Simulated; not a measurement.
## Molecular dynamics, with input and output: C$_{2}$H$_{4}$AlFS (part 1 of 3)

The run: molecular dynamics of C$_{2}$H$_{4}$AlFS. Method and program: UKS LDA/6-31G*.

It belongs to a series of runs on one base structure; here: dynamics from the highest image of the converged band. Figures and captions count atoms from 1; the log counts them from 0 in places.

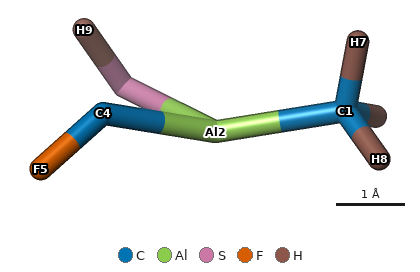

Figure 1. The input geometry (stick view, seen at a tilt; atoms are numbered from 1 in the order of the input). Sticks mark near contacts. Bond lengths as drawn: Al–C 1.92 to 1.94 Å, Al–S 2.27 Å, C–F 1.30 Å, C–H 1.10 to 1.11 Å and H–S 1.37 Å.

The input:
```yaml
crystal:
  periodic: [false, false, false]
  atoms:
    - { symbol: C, position_ang: [-0.92552, -0.832654, -1.266453] }
    - { symbol: Al, position_ang: [0.335279, 0.159822, -0.168133] }
    - { symbol: S, position_ang: [1.602578, -0.709956, 1.499351] }
    - { symbol: C, position_ang: [0.499887, 1.677313, 1.003633] }
    - { symbol: F, position_ang: [1.266284, 2.722701, 0.976261] }
    - { symbol: H, position_ang: [-0.534362, -1.845454, -1.471838] }
    - { symbol: H, position_ang: [-1.880906, -0.94927, -0.721006] }
    - { symbol: H, position_ang: [-1.135475, -0.331969, -2.22734] }
    - { symbol: H, position_ang: [0.860836, 0.063367, 2.358325] }
magnetization:
  spin_polarized: true
basis:
  gaussian: { orbitals: "6-31G*" }
hamiltonian:
  xc: lda
md:
  timestep: 0.5
  n_steps: 200
  ensemble: nve
  temperature: 100.0
  initial_velocities: maxwell_boltzmann
  seed: 3451
```

Run on 2 threads of AMD EPYC (Zen 3), 24 GiB of memory available, shared host.

Launched with:
```bash
dft run input.yaml --threads 2 --pin off --max-ram 3072MiB --backend cpu --events-out ev --progress --plain --runs-dir out
```

The program's output:
```
Engine: dft, x86_64-unknown-linux-gnu
Functional definition: SPW92
  exchange = slater_x
  correlation = pw_c
1048 factors; their error is unknown
mean field evaluation 1: about -22172.2916 eV, gradient 4.2e1 eV
mean field evaluation 2: about -22154.7428 eV, gradient 6.3e1 eV
mean field evaluation 4: about -22180.8402 eV, gradient 7.8e0 eV
mean field evaluation 8: about -22181.2373 eV, gradient 1.5e-1 eV
mean field evaluation 16: about -22181.1840 eV, gradient 1.3e-3 eV
mean field evaluation 32: about -22179.8219 eV, gradient 6.7e0 eV
mean field -22181.18404104 eV, -815.1434785617 hartree, gradient 9.0e-6 eV, S^2 0.000000; 3 other end points of the search recorded, 0 dependent functions left out
the calculation of the forces begins
reference -22181.18407892 eV, -815.1434799538 hartree; 27, 27 occupied and 64, 64 virtual orbitals, 1048 factors
md step     0: t =     0.00 fs  T =   100.0 K  F+E_penalty+E_count = -22181.18404104 eV  E_kin = 0.090482 eV  conserved = -22181.09355904 eV  (72 SCF iters)
these checks for a lower state are left out or cut short: starts, cluster_reference, orbital_swaps, neighbouring_geometries, increment
1048 factors; their error is unknown
mean field -22181.18264286 eV, -815.1434271794 hartree, gradient 1.2e-5 eV, S^2 0.000000; 0 other end points of the search recorded, 0 dependent functions left out
the calculation of the forces begins
reference -22181.18268076 eV, -815.1434285724 hartree; 27, 27 occupied and 64, 64 virtual orbitals, 1048 factors
md step     1: t =     0.50 fs  T =    98.5 K  F+E_penalty+E_count = -22181.18264286 eV  E_kin = 0.089106 eV  conserved = -22181.09353659 eV  (39 SCF iters)
[... from here on the SCF iterations and repeated set-up lines of each step are left out, up to the last step ...]
md step     2: t =     1.00 fs  T =    94.1 K  F+E_penalty+E_count = -22181.17863694 eV  E_kin = 0.085158 eV  conserved = -22181.09347918 eV  (34 SCF iters)
md step     3: t =     1.50 fs  T =    87.9 K  F+E_penalty+E_count = -22181.17292366 eV  E_kin = 0.079520 eV  conserved = -22181.09340330 eV  (34 SCF iters)
md step     4: t =     2.00 fs  T =    81.1 K  F+E_penalty+E_count = -22181.16669794 eV  E_kin = 0.073369 eV  conserved = -22181.09332904 eV  (34 SCF iters)
md step     5: t =     2.50 fs  T =    75.0 K  F+E_penalty+E_count = -22181.16113414 eV  E_kin = 0.067860 eV  conserved = -22181.09327404 eV  (34 SCF iters)
md step     6: t =     3.00 fs  T =    70.6 K  F+E_penalty+E_count = -22181.15710396 eV  E_kin = 0.063854 eV  conserved = -22181.09325021 eV  (33 SCF iters)
md step     7: t =     3.50 fs  T =    68.2 K  F+E_penalty+E_count = -22181.15498642 eV  E_kin = 0.061725 eV  conserved = -22181.09326140 eV  (35 SCF iters)
md step     8: t =     4.00 fs  T =    67.8 K  F+E_penalty+E_count = -22181.15460649 eV  E_kin = 0.061304 eV  conserved = -22181.09330287 eV  (34 SCF iters)
md step     9: t =     4.50 fs  T =    68.5 K  F+E_penalty+E_count = -22181.15531269 eV  E_kin = 0.061951 eV  conserved = -22181.09336195 eV  (34 SCF iters)
md step    10: t =     5.00 fs  T =    69.4 K  F+E_penalty+E_count = -22181.15617965 eV  E_kin = 0.062759 eV  conserved = -22181.09342067 eV  (34 SCF iters)
md step    11: t =     5.50 fs  T =    69.4 K  F+E_penalty+E_count = -22181.15629462 eV  E_kin = 0.062834 eV  conserved = -22181.09346031 eV  (34 SCF iters)
md step    12: t =     6.00 fs  T =    68.1 K  F+E_penalty+E_count = -22181.15505705 eV  E_kin = 0.061592 eV  conserved = -22181.09346526 eV  (36 SCF iters)
md step    13: t =     6.50 fs  T =    65.2 K  F+E_penalty+E_count = -22181.15240964 eV  E_kin = 0.058978 eV  conserved = -22181.09343115 eV  (36 SCF iters)
md step    14: t =     7.00 fs  T =    61.4 K  F+E_penalty+E_count = -22181.14890544 eV  E_kin = 0.055539 eV  conserved = -22181.09336640 eV  (34 SCF iters)
md step    15: t =     7.50 fs  T =    57.8 K  F+E_penalty+E_count = -22181.14556814 eV  E_kin = 0.052276 eV  conserved = -22181.09329218 eV  (34 SCF iters)
md step    16: t =     8.00 fs  T =    55.6 K  F+E_penalty+E_count = -22181.14356172 eV  E_kin = 0.050327 eV  conserved = -22181.09323511 eV  (36 SCF iters)
md step    17: t =     8.50 fs  T =    55.9 K  F+E_penalty+E_count = -22181.14377642 eV  E_kin = 0.050559 eV  conserved = -22181.09321745 eV  (32 SCF iters)
md step    18: t =     9.00 fs  T =    58.8 K  F+E_penalty+E_count = -22181.14648634 eV  E_kin = 0.053239 eV  conserved = -22181.09324760 eV  (35 SCF iters)
md step    19: t =     9.50 fs  T =    64.0 K  F+E_penalty+E_count = -22181.15122010 eV  E_kin = 0.057903 eV  conserved = -22181.09331666 eV  (34 SCF iters)
md step    20: t =    10.00 fs  T =    70.2 K  F+E_penalty+E_count = -22181.15689842 eV  E_kin = 0.063496 eV  conserved = -22181.09340225 eV  (34 SCF iters)
md step    21: t =    10.50 fs  T =    75.9 K  F+E_penalty+E_count = -22181.16217970 eV  E_kin = 0.068702 eV  conserved = -22181.09347774 eV  (36 SCF iters)
md step    22: t =    11.00 fs  T =    80.0 K  F+E_penalty+E_count = -22181.16587384 eV  E_kin = 0.072352 eV  conserved = -22181.09352198 eV  (36 SCF iters)
md step    23: t =    11.50 fs  T =    81.5 K  F+E_penalty+E_count = -22181.16727448 eV  E_kin = 0.073749 eV  conserved = -22181.09352548 eV  (36 SCF iters)
md step    24: t =    12.00 fs  T =    80.5 K  F+E_penalty+E_count = -22181.16631203 eV  E_kin = 0.072820 eV  conserved = -22181.09349160 eV  (36 SCF iters)
md step    25: t =    12.50 fs  T =    77.4 K  F+E_penalty+E_count = -22181.16350688 eV  E_kin = 0.070073 eV  conserved = -22181.09343357 eV  (36 SCF iters)
md step    26: t =    13.00 fs  T =    73.4 K  F+E_penalty+E_count = -22181.15976677 eV  E_kin = 0.066398 eV  conserved = -22181.09336907 eV  (35 SCF iters)
md step    27: t =    13.50 fs  T =    69.4 K  F+E_penalty+E_count = -22181.15610689 eV  E_kin = 0.062791 eV  conserved = -22181.09331564 eV  (33 SCF iters)
md step    28: t =    14.00 fs  T =    66.4 K  F+E_penalty+E_count = -22181.15337134 eV  E_kin = 0.060085 eV  conserved = -22181.09328651 eV  (34 SCF iters)
md step    29: t =    14.50 fs  T =    64.9 K  F+E_penalty+E_count = -22181.15202170 eV  E_kin = 0.058734 eV  conserved = -22181.09328803 eV  (34 SCF iters)
md step    30: t =    15.00 fs  T =    64.9 K  F+E_penalty+E_count = -22181.15203489 eV  E_kin = 0.058716 eV  conserved = -22181.09331846 eV  (34 SCF iters)
md step    31: t =    15.50 fs  T =    65.8 K  F+E_penalty+E_count = -22181.15293017 eV  E_kin = 0.059561 eV  conserved = -22181.09336871 eV  (34 SCF iters)
md step    32: t =    16.00 fs  T =    66.9 K  F+E_penalty+E_count = -22181.15391938 eV  E_kin = 0.060496 eV  conserved = -22181.09342317 eV  (34 SCF iters)
md step    33: t =    16.50 fs  T =    67.1 K  F+E_penalty+E_count = -22181.15415365 eV  E_kin = 0.060690 eV  conserved = -22181.09346387 eV  (36 SCF iters)
md step    34: t =    17.00 fs  T =    65.8 K  F+E_penalty+E_count = -22181.15300773 eV  E_kin = 0.059532 eV  conserved = -22181.09347525 eV  (43 SCF iters)
md step    35: t =    17.50 fs  T =    62.9 K  F+E_penalty+E_count = -22181.15032269 eV  E_kin = 0.056873 eV  conserved = -22181.09344944 eV  (36 SCF iters)
md step    36: t =    18.00 fs  T =    58.7 K  F+E_penalty+E_count = -22181.14652162 eV  E_kin = 0.053131 eV  conserved = -22181.09339087 eV  (36 SCF iters)
md step    37: t =    18.50 fs  T =    54.4 K  F+E_penalty+E_count = -22181.14253411 eV  E_kin = 0.049217 eV  conserved = -22181.09331685 eV  (36 SCF iters)
md step    38: t =    19.00 fs  T =    51.1 K  F+E_penalty+E_count = -22181.13952545 eV  E_kin = 0.046274 eV  conserved = -22181.09325194 eV  (33 SCF iters)
md step    39: t =    19.50 fs  T =    50.1 K  F+E_penalty+E_count = -22181.13851042 eV  E_kin = 0.045291 eV  conserved = -22181.09321992 eV  (33 SCF iters)
md step    40: t =    20.00 fs  T =    51.7 K  F+E_penalty+E_count = -22181.13998847 eV  E_kin = 0.046755 eV  conserved = -22181.09323323 eV  (73 SCF iters)
md step    41: t =    20.50 fs  T =    55.8 K  F+E_penalty+E_count = -22181.14375105 eV  E_kin = 0.050463 eV  conserved = -22181.09328801 eV  (35 SCF iters)
md step    42: t =    21.00 fs  T =    61.4 K  F+E_penalty+E_count = -22181.14894174 eV  E_kin = 0.055576 eV  conserved = -22181.09336556 eV  (37 SCF iters)
md step    43: t =    21.50 fs  T =    67.3 K  F+E_penalty+E_count = -22181.15434467 eV  E_kin = 0.060904 eV  conserved = -22181.09344053 eV  (36 SCF iters)
md step    44: t =    22.00 fs  T =    72.2 K  F+E_penalty+E_count = -22181.15878053 eV  E_kin = 0.065291 eV  conserved = -22181.09348980 eV  (37 SCF iters)
md step    45: t =    22.50 fs  T =    75.1 K  F+E_penalty+E_count = -22181.16146234 eV  E_kin = 0.067961 eV  conserved = -22181.09350135 eV  (37 SCF iters)
md step    46: t =    23.00 fs  T =    75.9 K  F+E_penalty+E_count = -22181.16219029 eV  E_kin = 0.068714 eV  conserved = -22181.09347587 eV  (37 SCF iters)
md step    47: t =    23.50 fs  T =    75.1 K  F+E_penalty+E_count = -22181.16134774 eV  E_kin = 0.067923 eV  conserved = -22181.09342483 eV  (36 SCF iters)
md step    48: t =    24.00 fs  T =    73.3 K  F+E_penalty+E_count = -22181.15972776 eV  E_kin = 0.066363 eV  conserved = -22181.09336521 eV  (37 SCF iters)
md step    49: t =    24.50 fs  T =    71.8 K  F+E_penalty+E_count = -22181.15826628 eV  E_kin = 0.064952 eV  conserved = -22181.09331449 eV  (35 SCF iters)
md step    50: t =    25.00 fs  T =    71.3 K  F+E_penalty+E_count = -22181.15776422 eV  E_kin = 0.064478 eV  conserved = -22181.09328636 eV  (36 SCF iters)
md step    51: t =    25.50 fs  T =    72.3 K  F+E_penalty+E_count = -22181.15866808 eV  E_kin = 0.065380 eV  conserved = -22181.09328764 eV  (36 SCF iters)
md step    52: t =    26.00 fs  T =    74.8 K  F+E_penalty+E_count = -22181.16095552 eV  E_kin = 0.067637 eV  conserved = -22181.09331845 eV  (35 SCF iters)
md step    53: t =    26.50 fs  T =    78.2 K  F+E_penalty+E_count = -22181.16414121 eV  E_kin = 0.070771 eV  conserved = -22181.09337042 eV  (35 SCF iters)
md step    54: t =    27.00 fs  T =    81.8 K  F+E_penalty+E_count = -22181.16740731 eV  E_kin = 0.073978 eV  conserved = -22181.09342934 eV  (37 SCF iters)
md step    55: t =    27.50 fs  T =    84.4 K  F+E_penalty+E_count = -22181.16983012 eV  E_kin = 0.076352 eV  conserved = -22181.09347770 eV  (43 SCF iters)
md step    56: t =    28.00 fs  T =    85.3 K  F+E_penalty+E_count = -22181.17065804 eV  E_kin = 0.077159 eV  conserved = -22181.09349913 eV  (43 SCF iters)
md step    57: t =    28.50 fs  T =    84.1 K  F+E_penalty+E_count = -22181.16956959 eV  E_kin = 0.076086 eV  conserved = -22181.09348320 eV  (43 SCF iters)
md step    58: t =    29.00 fs  T =    81.1 K  F+E_penalty+E_count = -22181.16683097 eV  E_kin = 0.073400 eV  conserved = -22181.09343055 eV  (42 SCF iters)
md step    59: t =    29.50 fs  T =    77.3 K  F+E_penalty+E_count = -22181.16327964 eV  E_kin = 0.069925 eV  conserved = -22181.09335454 eV  (42 SCF iters)
md step    60: t =    30.00 fs  T =    73.9 K  F+E_penalty+E_count = -22181.16010941 eV  E_kin = 0.066831 eV  conserved = -22181.09327881 eV  (36 SCF iters)
md step    61: t =    30.50 fs  T =    72.1 K  F+E_penalty+E_count = -22181.15850291 eV  E_kin = 0.065274 eV  conserved = -22181.09322905 eV  (35 SCF iters)
md step    62: t =    31.00 fs  T =    73.0 K  F+E_penalty+E_count = -22181.15923354 eV  E_kin = 0.066010 eV  conserved = -22181.09322326 eV  (35 SCF iters)
md step    63: t =    31.50 fs  T =    76.4 K  F+E_penalty+E_count = -22181.16238872 eV  E_kin = 0.069125 eV  conserved = -22181.09326397 eV  (35 SCF iters)
md step    64: t =    32.00 fs  T =    81.8 K  F+E_penalty+E_count = -22181.16733004 eV  E_kin = 0.073993 eV  conserved = -22181.09333714 eV  (36 SCF iters)
md step    65: t =    32.50 fs  T =    87.9 K  F+E_penalty+E_count = -22181.17291017 eV  E_kin = 0.079493 eV  conserved = -22181.09341764 eV  (36 SCF iters)
md step    66: t =    33.00 fs  T =    93.3 K  F+E_penalty+E_count = -22181.17786079 eV  E_kin = 0.084382 eV  conserved = -22181.09347928 eV  (38 SCF iters)
md step    67: t =    33.50 fs  T =    96.9 K  F+E_penalty+E_count = -22181.18120197 eV  E_kin = 0.087698 eV  conserved = -22181.09350412 eV  (38 SCF iters)
md step    68: t =    34.00 fs  T =    98.4 K  F+E_penalty+E_count = -22181.18252835 eV  E_kin = 0.089042 eV  conserved = -22181.09348658 eV  (38 SCF iters)
md step    69: t =    34.50 fs  T =    98.0 K  F+E_penalty+E_count = -22181.18209434 eV  E_kin = 0.088659 eV  conserved = -22181.09343496 eV  (38 SCF iters)
md step    70: t =    35.00 fs  T =    96.5 K  F+E_penalty+E_count = -22181.18069154 eV  E_kin = 0.087325 eV  conserved = -22181.09336676 eV  (33 SCF iters)
md step    71: t =    35.50 fs  T =    95.1 K  F+E_penalty+E_count = -22181.17938195 eV  E_kin = 0.086080 eV  conserved = -22181.09330216 eV  (33 SCF iters)
md step    72: t =    36.00 fs  T =    95.0 K  F+E_penalty+E_count = -22181.17917926 eV  E_kin = 0.085920 eV  conserved = -22181.09325899 eV  (34 SCF iters)
md step    73: t =    36.50 fs  T =    96.7 K  F+E_penalty+E_count = -22181.18076546 eV  E_kin = 0.087517 eV  conserved = -22181.09324863 eV  (34 SCF iters)
md step    74: t =    37.00 fs  T =   100.6 K  F+E_penalty+E_count = -22181.18430980 eV  E_kin = 0.091036 eV  conserved = -22181.09327367 eV  (34 SCF iters)
md step    75: t =    37.50 fs  T =   106.2 K  F+E_penalty+E_count = -22181.18942699 eV  E_kin = 0.096099 eV  conserved = -22181.09332751 eV  (33 SCF iters)
md step    76: t =    38.00 fs  T =   112.6 K  F+E_penalty+E_count = -22181.19528072 eV  E_kin = 0.101885 eV  conserved = -22181.09339599 eV  (38 SCF iters)
md step    77: t =    38.50 fs  T =   118.6 K  F+E_penalty+E_count = -22181.20080900 eV  E_kin = 0.107349 eV  conserved = -22181.09345975 eV  (38 SCF iters)
md step    78: t =    39.00 fs  T =   123.3 K  F+E_penalty+E_count = -22181.20502549 eV  E_kin = 0.111525 eV  conserved = -22181.09350061 eV  (38 SCF iters)
md step    79: t =    39.50 fs  T =   125.8 K  F+E_penalty+E_count = -22181.20731741 eV  E_kin = 0.113814 eV  conserved = -22181.09350391 eV  (38 SCF iters)
md step    80: t =    40.00 fs  T =   126.2 K  F+E_penalty+E_count = -22181.20766449 eV  E_kin = 0.114199 eV  conserved = -22181.09346588 eV  (70 SCF iters)
md step    81: t =    40.50 fs  T =   125.2 K  F+E_penalty+E_count = -22181.20669125 eV  E_kin = 0.113295 eV  conserved = -22181.09339605 eV  (38 SCF iters)
md step    82: t =    41.00 fs  T =   124.0 K  F+E_penalty+E_count = -22181.20551371 eV  E_kin = 0.112198 eV  conserved = -22181.09331568 eV  (38 SCF iters)
md step    83: t =    41.50 fs  T =   124.0 K  F+E_penalty+E_count = -22181.20540400 eV  E_kin = 0.112153 eV  conserved = -22181.09325131 eV  (38 SCF iters)
md step    84: t =    42.00 fs  T =   126.2 K  F+E_penalty+E_count = -22181.20737413 eV  E_kin = 0.114148 eV  conserved = -22181.09322624 eV  (34 SCF iters)
md step    85: t =    42.50 fs  T =   131.0 K  F+E_penalty+E_count = -22181.21182302 eV  E_kin = 0.118573 eV  conserved = -22181.09324975 eV  (32 SCF iters)
md step    86: t =    43.00 fs  T =   138.2 K  F+E_penalty+E_count = -22181.21838883 eV  E_kin = 0.125074 eV  conserved = -22181.09331439 eV  (31 SCF iters)
md step    87: t =    43.50 fs  T =   146.6 K  F+E_penalty+E_count = -22181.22606293 eV  E_kin = 0.132664 eV  conserved = -22181.09339915 eV  (37 SCF iters)
md step    88: t =    44.00 fs  T =   154.8 K  F+E_penalty+E_count = -22181.23351899 eV  E_kin = 0.140042 eV  conserved = -22181.09347663 eV  (38 SCF iters)
md step    89: t =    44.50 fs  T =   161.4 K  F+E_penalty+E_count = -22181.23953269 eV  E_kin = 0.146009 eV  conserved = -22181.09352417 eV  (37 SCF iters)
md step    90: t =    45.00 fs  T =   165.6 K  F+E_penalty+E_count = -22181.24333752 eV  E_kin = 0.149807 eV  conserved = -22181.09353047 eV  (37 SCF iters)
```

Time and hardware: the LDA/6-31G* dynamics run behind this (9 atoms in its input) took 3.8 min of wall time on 2 threads of AMD EPYC 7B13 (Zen 3). The machine was shared, so the time is rough. The program was a development build.
